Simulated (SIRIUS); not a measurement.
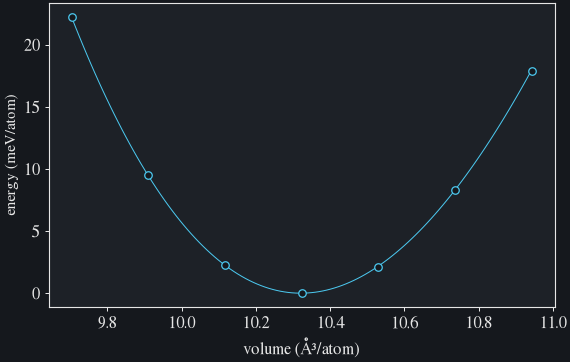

The figure shows the energy against volume for GaN, space group P-6m2 (No. 187) (cell built by us, not taken from a database).

Cell as given: a = 2.981 Å, b = 2.981 Å, c = 2.683 Å, α = 90.00°, β = 90.00°, γ = 120.00°; 2 atoms.

How it was computed, with SIRIUS 7.12.0: all-electron LAPW DFT, no spin polarisation; energies at scaled volumes of the given cell, shape and fractions fixed, counted from the fit's minimum, third-order Birch-Murnaghan fit. Level: PBE.

| setting | value |
| --- | --- |
| k mesh | 10×10×10 |
| occupations | Fermi–Dirac |
| smearing width | 0.05 eV |
| potentials | all electron FP LAPW |
| program settings | basis apw+lo standard, gk cutoff 4.4 1/bohr, pw cutoff 23 1/bohr |

> How stiff is the solid, and where is its volume at rest?

A third-order Birch–Murnaghan fit gives V0 = 10.32 Å³/atom, B0 = 172 GPa and B′ = 4.7.

Keep in mind: shape and atomic fractions are frozen while scaling, which makes layered, chain and framework solids too stiff.

The computed values:

```json
{"volume (Å³/atom)": "9.70", "energy (meV/atom)": "22.24"}
{"volume (Å³/atom)": "9.91", "energy (meV/atom)": "9.53"}
{"volume (Å³/atom)": "10.12", "energy (meV/atom)": "2.24"}
{"volume (Å³/atom)": "10.32", "energy (meV/atom)": "-0.01"}
{"volume (Å³/atom)": "10.53", "energy (meV/atom)": "2.14"}
{"volume (Å³/atom)": "10.74", "energy (meV/atom)": "8.33"}
{"volume (Å³/atom)": "10.94", "energy (meV/atom)": "17.90"}
```

Timing: the PBE equation of state behind this (2 atoms in its input) took 17 min of wall time on one thread of Arm Neoverse V2. The host was shared with other jobs.
